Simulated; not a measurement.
**As2O: one candidate structure**

Where does As2O go from the start given, anti-rutile type (P4_2/mnm, No. 136)?

Method: DFT PBE, scalar-relativistic, plane waves, PAW.

### Step 1. The system as given

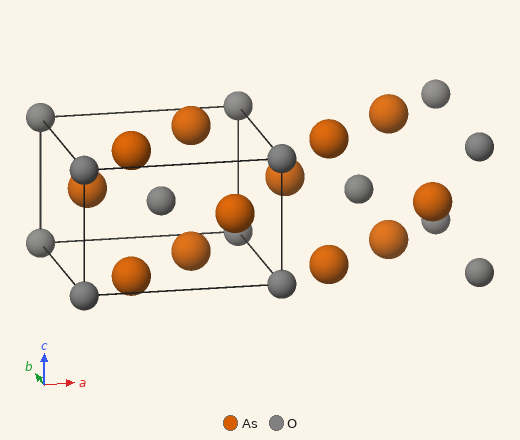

Start, viewed slightly off an axis; arsenic orange, oxygen grey. 2×1×1 cells are drawn. Atoms on the faces are drawn again on the opposite ones.

Structure file:

```
CELL_PARAMETERS angstrom
5.45384 0.00000 0.00000
0.00000 5.45384 0.00000
0.00000 0.00000 3.51282
ATOMIC_POSITIONS crystal
As 0.30600 0.30600 0.00000
As 0.19400 0.80600 0.50000
As 0.69400 0.69400 0.00000
As 0.80600 0.19400 0.50000
O 0.00000 0.00000 0.00000
O 0.50000 0.50000 0.50000
```

### Step 2. A first look at the start

Contents of input.yaml:

```yaml
crystal:
  lattice:
    - [5.4538360502, 0.0, 0.0]
    - [0.0, 5.4538360502, 0.0]
    - [0.0, 0.0, 3.5128212609]
  atoms:
    - { symbol: As, position: [0.306, 0.306, 0.0] }
    - { symbol: As, position: [0.194, 0.806, 0.5] }
    - { symbol: As, position: [0.694, 0.694, 0.0] }
    - { symbol: As, position: [0.806, 0.194, 0.5] }
    - { symbol: O, position: [0.0, 0.0, 0.0] }
    - { symbol: O, position: [0.5, 0.5, 0.5] }
basis:
  ecutwfc: 420
kpoints:
  mp_grid: { grid: [4, 4, 6] }
hamiltonian:
  xc: pbe
scf:
  occupations: { method: gaussian, width: 0.1 }
  lower_state_search: "off"
output:
  forces: true
  stress: true
  eigenvalues: true
```

Started as:

```
$ dft run input.yaml --threads 1 --pin off --max-ram 2560MiB --backend cpu --events-out ev --progress --plain --runs-dir out
```

Log, shortened:

```text
[...]
SCF converged after 8 iterations
Free energy (F): -20551.581139 eV
[...]
E sigma→0 (E₀):  -20551.570287 eV
Entropy (-TS):   -0.021705 eV (-3.618 meV/atom)
Fermi energy:    9.829325 eV
[...]
--- Forces (eV/Å), atoms counted from 1 ---
  atom   1  As    -0.11339297    -0.11339297     0.00000000
  atom   2  As     0.11339297    -0.11339297     0.00000000
  atom   3  As     0.11339297     0.11339297     0.00000000
  atom   4  As    -0.11339297     0.11339297     0.00000000
  atom   5  O      0.00000000    -0.00000000     0.00000000
  atom   6  O      0.00000000     0.00000000     0.00000000
[...]
--- Stress (GPa, compression-positive) ---
       -2.223448       0.000000       0.000000
        0.000000      -2.223448       0.000000
        0.000000       0.000000      -4.330367
  P = ⅓ Tr σ = -2.9258 GPa (-29.258 kbar)
--- Band table (eV; the first three rows and the last of 24) ---
[...]
```

Wall time 6.7 s (1 thread of Arm Neoverse V2, shared host); peak memory 0.38 GiB.

Read-out: pressure -2.9 GPa, largest force 0.16 eV/Å, gap on this mesh none (metal). By this gap the next run takes a mesh of 8×8×10.

(Part 1 of 3 ends here.)
